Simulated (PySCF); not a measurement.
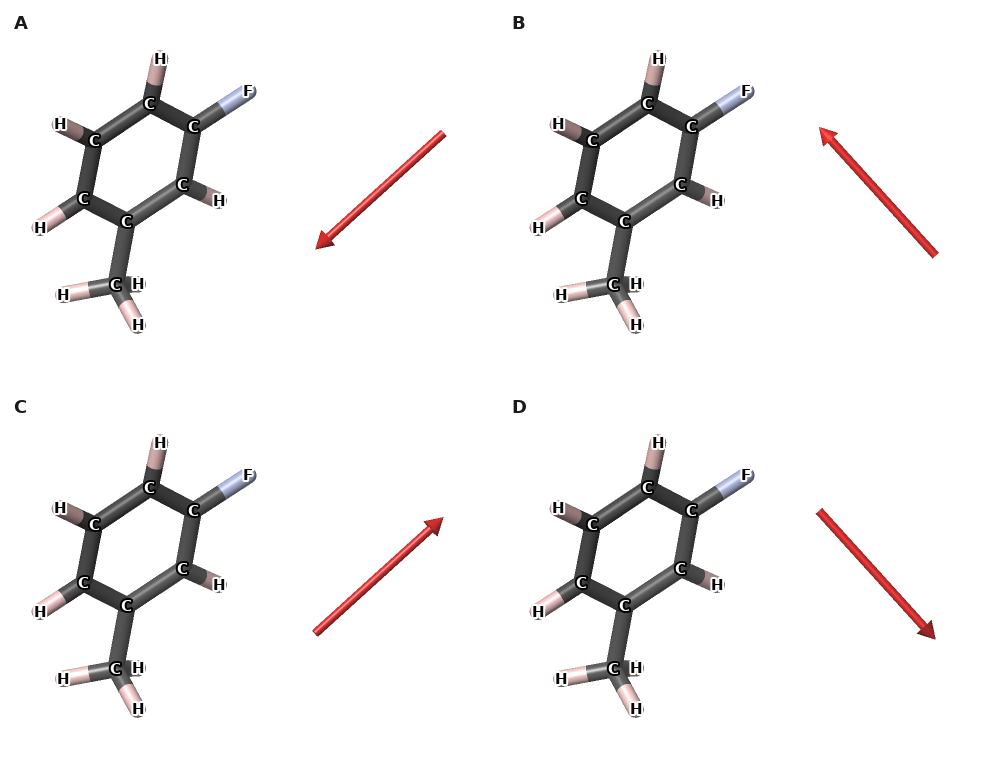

The same molecule four times, each with an arrow. The geometry was computed by an optimisation with GFN2-xTB. No frequency run is at hand to confirm it as a minimum. Level of theory: CAM-B3LYP/def2-SVPD, gas phase (PySCF 2.14.0).

Question: Which arrow points along the dipole moment, from the negative to the positive end?

Answer: A. The dipole moment is 1.96 D.

The TDDFT CAM-B3LYP/def2-SVPD run behind this (15 atoms in its input) took 48 s (wall time) on one thread (processor not recorded).
